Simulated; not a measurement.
# fcc Cu(100) / fcc Pd(100) interface: specific resistance, part 3 of 3

Aim: the specific resistance of the fcc Cu(100) / fcc Pd(100) interface.

unnamed code; plane-wave DFT, PBE, PAW files; ballistic transport by layer matching (Landauer), zero bias; PAW set soft_1 (the session's first sound run).

So far, twice the interface resistance (2AR, or 2AR* for magnets) (fΩ m²): step 3 (resistance: PBE) 1.41; step 5 (least span asked of the mesh across the current 40 Å, PBE) 1.38; step 7 (LDA) 1.37; step 9 (r2SCAN) 1.51; step 11 (in plane spacing 2.5562 Å, lattice of Cu, PBE) 1.36.

## 12. Transmission: PBE on the upper metal's lattice, in plane spacing 2.7505 Å, lattice of Pd

And the upper metal's lattice, which puts it on the lower one. To save time only the energies from -0.06 to 0.06 eV are solved. The mesh is 44×44 and the cutoff, the files' own for this level, 420 eV.

This step: plane-wave DFT, PBE, PAW files; ballistic transport by layer matching (Landauer), zero bias; PAW set soft_1.

The cell differs from the one that the last finished run ended in (a 2.556 → 2.751 Å, b 2.556 → 2.751 Å, c 40.594 → 35.060 Å).

input.yaml

```yaml
crystal:
  lattice:
    - [2.7505039575, 0.0, 0.0]
    - [0.0, 2.7505039575, 0.0]
    - [0.0, 0.0, 35.0598283616]
  atoms:
    - { symbol: Cu, position: [0.0, 0.0, 0.0285226724] }
    - { symbol: Cu, position: [0.5, 0.5, 0.0730489268] }
    - { symbol: Cu, position: [0.0, 0.0, 0.1175751812] }
    - { symbol: Cu, position: [0.5, 0.5, 0.1621014356] }
    - { symbol: Cu, position: [0.0, 0.0, 0.20662769] }
    - { symbol: Cu, position: [0.5, 0.5, 0.2511539443] }
    - { symbol: Cu, position: [0.0, 0.0, 0.2956801987] }
    - { symbol: Cu, position: [0.5, 0.5, 0.3402064531] }
    - { symbol: Cu, position: [0.0, 0.0, 0.3847327075] }
    - { symbol: Cu, position: [0.5, 0.5, 0.4292589619] }
    - { symbol: Pd, position: [0.0, 0.0, 0.4792589619] }
    - { symbol: Pd, position: [0.5, 0.5, 0.5347327075] }
    - { symbol: Pd, position: [0.0, 0.0, 0.5902064531] }
    - { symbol: Pd, position: [0.5, 0.5, 0.6456801987] }
    - { symbol: Pd, position: [0.0, 0.0, 0.7011539443] }
    - { symbol: Pd, position: [0.5, 0.5, 0.75662769] }
    - { symbol: Pd, position: [0.0, 0.0, 0.8121014356] }
    - { symbol: Pd, position: [0.5, 0.5, 0.8675751812] }
    - { symbol: Pd, position: [0.0, 0.0, 0.9230489268] }
    - { symbol: Pd, position: [0.5, 0.5, 0.9785226724] }
kpoints:
  mp_grid: { grid: [14, 14, 1] }
hamiltonian:
  xc: pbe
  pseudopotentials: { kind: paw, paw: { folder: soft_1 } }
scf:
  occupations: { method: fermi_dirac, width: 0.1 }
output:
  transmission:
    leads: [[4, 5], [14, 15]]
    kmesh: [44, 44]
    e_range: [-0.06, 0.06]
    de: 0.04
  write_potential: true
  write_density: true
  volumetric_format: npy
```

Command:

```console
dft run input.yaml --threads 4 --pin off --max-ram 15360MiB --backend cpu --events-out ev --progress --plain --runs-dir out
```

Numbers of over 12 decimals in the logs are rounded to 6 here.

What it wrote:

```text
[...]
Crystal: 20 atoms, lattice volume = 265.237 Å³
Basis set: ecut = 420 eV, 5289 PW (Γ)
Bands: 222, of which v1, the nominal top of the filled ones, is band 185 counted from 1 (184 counted from 0)
Symmetry: 16 space group operations
[...]
k-points: 36 of 196
[...]
SCF iter   1: F=—  HF=-136016.438864 eV  |F-HF|=—  |Δ(HF+E_count)|=         —  Δρ=2.25e-1  dr2=2.19e3  ethr=3.10e-3  ⟨swp⟩=4.4  Hψ=24000  notcnv=0  defer=162
[...]
SCF iter  16: F=-135981.207028 eV  HF=-135981.207028 eV  |F-HF|=3.06e-8  |Δ(HF+E_count)|=  6.98e-10  Δρ=1.67e-6  dr2=3.37e-8  ethr=2.70e-11  ⟨swp⟩=8.9  Hψ=27411  notcnv=0
SCF 1 converged in 16 iterations: F = -135981.207028 eV  dr2 = 3.37e-8
[...]
transmission: 752 of 7452 steps passed
transmission: 1492 of 7452 steps passed
[...]
transmission: 7452 of 7452 steps passed
SCF converged after 16 iterations
Free energy (F): -135981.207028 eV
[...]
Internal energy: -135980.520775 eV  (E = F + TS)
E sigma→0 (E₀):  -135980.863901 eV
Entropy (-TS):   -0.686253 eV (-34.313 meV/atom)
Fermi energy:    18.202789 eV
[...]
--- Band table (eV; the first three rows and the last of 36) ---
  k-point 0: bands = [... 181 lower, 17.4536, 17.6179, 17.7781, 17.8228, 17.8228, 17.9244, 18.0392, 18.1036, ... 33 higher]
  k-point 1: bands = [... 181 lower, 17.5215, 17.5516, 17.6268, 17.6667, 17.7980, 17.8667, 17.8777, 17.9943, ... 33 higher]
  k-point 2: bands = [... 181 lower, 17.3035, 17.3297, 17.5575, 17.5770, 17.7424, 17.8459, 18.0185, 18.0788, ... 33 higher]
  k-point 35: bands = [... 181 lower, 18.7514, 19.6645, 19.6645, 20.6104, 20.6104, 21.6222, 21.6222, 21.8701, ... 33 higher]
--- Transmission ---
  basis      : 69 plane waves across, 27 finite elements along
  points     : 276, standing for a mesh of 44 x 44
[...]
channels       : 1.089360e0 a spin
[...]
slowest decay  : 0.0337 /Å at (0.5000, 0.4773)
[...]
channels       : 1.603822e0 a spin
[...]
slowest decay  : 0.0112 /Å at (0.4091, 0.0227)
  junction   : crystal 0 to crystal 1, 8.72 to 24.31 Å
    transmission   : 6.041911e-1 a spin
[...]
```

It took 1.9 min on 4 threads of Arm Neoverse V1, shared host; peak memory 2.3 GiB.

This step gave:

```
free energy                        : -135981.2070 eV
energy at zero smearing            : -135980.8639 eV
Fermi energy                       : 18.20 eV
cell area                          : 7.565 Å²
step of the lead's potential       : 3.5 meV
step of the upper lead's potential : 2 meV
```

Per spin. The transmission, zone mean by energy, zero at the Fermi level:

| energy (eV) | transmission, zone mean |
| --- | --- |
| -0.0600 | 0.634 |
| -0.0200 | 0.604 |
| 0.0200 | 0.592 |
| 0.0600 | 0.589 |

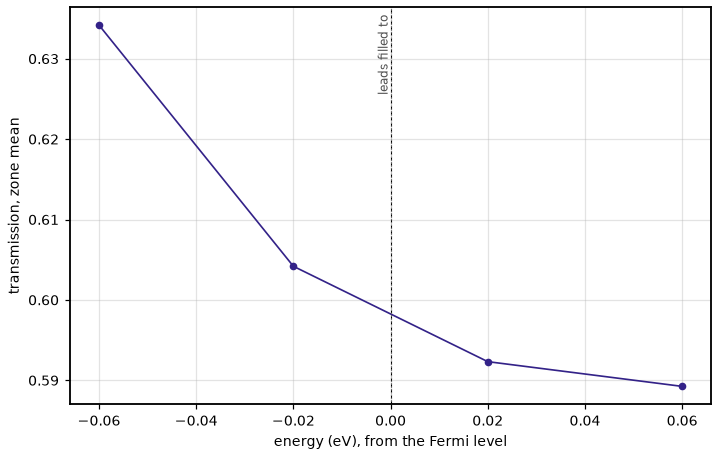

Transmission, zone mean, plotted against energy.

Over the solved energies the transmission per spin lies between 0.589 and 0.634, out of 1.09 channels of the lead on average (up to 1.10).

## 13. Resistance: PBE on the upper metal's lattice

This step: plane-wave DFT, PBE, PAW files; ballistic transport by layer matching (Landauer), zero bias; specific resistance of one interface, 1/T less the mean of the leads' 1/N; PAW set soft_1.

Numbers from this step:

```yaml
area_resistance: 0.8527 fΩ m²
t_over_the_leads_mean_channel_count: 0.4576
twice_the_interface_resistance_2ar_or_2ar_star_for_magnets: 1.705 fΩ m²
```

Twice the interface resistance is 1.71 fΩ m² here, against 1.41 in the first run; 45.8 % of the two leads' mean channel count pass, 51.8 % before.

## 14. Results

```json
{"2AR, PBE": "1.41 fΩ m²", "2AR, LDA": "1.37 fΩ m²", "2AR, r2SCAN": "1.51 fΩ m²", "2AR, PBE on the lower metal's lattice": "1.36 fΩ m²", "2AR, PBE on the upper metal's lattice": "1.71 fΩ m²"}
```

**Reading.** One interface gives 2AR = 1.41 fΩ m² (PBE). The functionals span 1.37 to 1.51 fΩ m². A mesh a third as fine gives 1.38 against 1.41 fΩ m². The misfit of 7.3 % is shared out in plane at constant volume, which leaves both metals far from their own cubic or hexagonal shape; the values belong to these strained forms. With a misfit of 7.3 %, the choice of the common lattice gives 1.36 on the lower metal's and 1.71 fΩ m² on the upper one's. The formula assumes diffuse scattering between interfaces; layers sit on ideal sites at each metal's own atomic volume.

[Logs are printed without paths, hosts, clocks, repeated set-up lines and the standing remarks that a program may print on its own settings, such as how far it seeks lower states.]

[Hosts, paths, dates, database ids (printed as entryN), source tags and the programs' standing remarks are cut or masked in the printed files.]
